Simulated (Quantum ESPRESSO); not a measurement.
# The band structure of 2H-WSe₂, 1 layer, rectangular cell

2H-WSe₂, 1 layer, rectangular cell, a = 3.318 Å and b = 5.747 Å in the plane. The bands below were calculated in Quantum ESPRESSO with the PBE functional. Dots are the computed points. Zero is the top of the valence band.

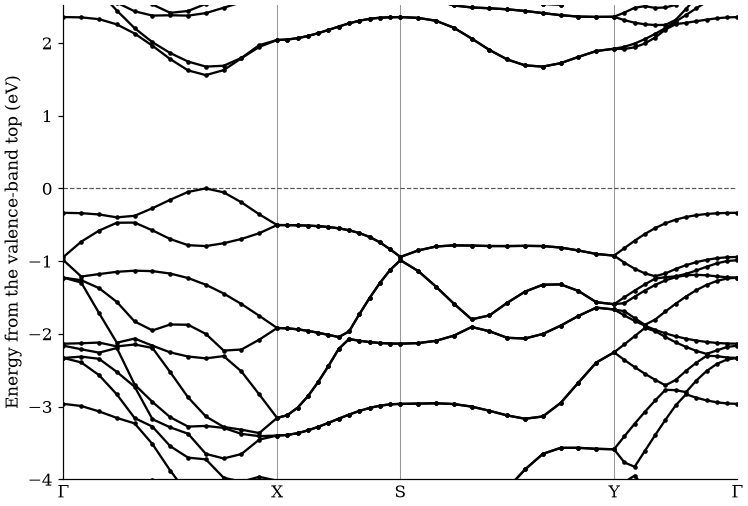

Both band edges lie between X and Γ (about 33 % of the way from X) on this path. The smallest gap on the path, 1.56 eV, is a vertical one to within 0.01 eV. PBE as a rule gives too small a gap, so the measured one is probably larger. Spin–orbit coupling is left out.

| point | highest filled (eV) | lowest empty (eV) | difference (eV) |
| --- | --- | --- | --- |
| Γ | −0.34 | 2.36 | 2.69 |
| X | −0.50 | 2.04 | 2.54 |
| S | −0.94 | 2.36 | 3.30 |
| Y | −0.92 | 1.92 | 2.85 |

Wall times in the study that this comes from, which may hold more runs than are used here (Quantum ESPRESSO's pw.x, PBE, WSe2, 6 atoms, cutoff 40 Ry), all on 4 MPI ranks of Arm Neoverse N1, shared host:

| run | k-mesh | wall time |
| --- | --- | --- |
| SCF | 10×6×1 | 1.8 min |
| bands at fixed density | – | 2.8 min |

Each time is that of one step. Some steps read the files of earlier runs, which need not all be listed here.

[This study's Quantum ESPRESSO runs used version 7.5.]
